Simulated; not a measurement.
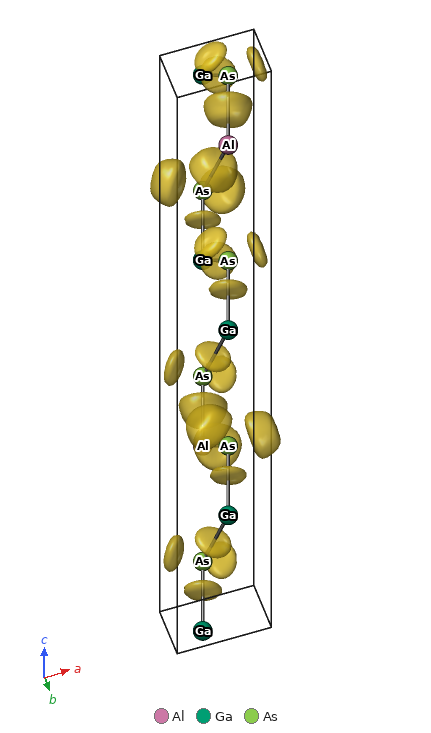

Figure 1: AlGa2As3. Isosurface of the ELF at 0.7 (yellow), seen at an oblique angle. Core shells and regions of very low density are left out. Sticks mark near contacts.

Space group P6₃mc; a structure generated by program, which may or may not match a known phase.

Theory: DFT PBE, scalar-relativistic, plane waves, PAW.

In a PAW calculation such maps are meaningful between the atoms, not at the nuclei.

Q: Where are the electrons localised?

A: The ELF exceeds this value in eight regions between bonded Al–As atoms (shared pairs) and 16 regions between bonded As–Ga atoms (shared pairs), counted in one cell of 12 atoms. Regions shared between cells count once.

Values along some short contacts:
Al–As (2.48 Å): the ELF peaks at about 0.90 between the atoms, as expected for a shared electron pair. Ga–As (2.48 Å): the ELF peaks at about 0.80 between the atoms; localised, covalent bonding.

The PBE single point behind this (12 atoms in its input) took 2.9 min on 4 threads of Arm Neoverse V1, with a peak memory of 2.2 GiB. The host was shared with other jobs. The program was a development build.
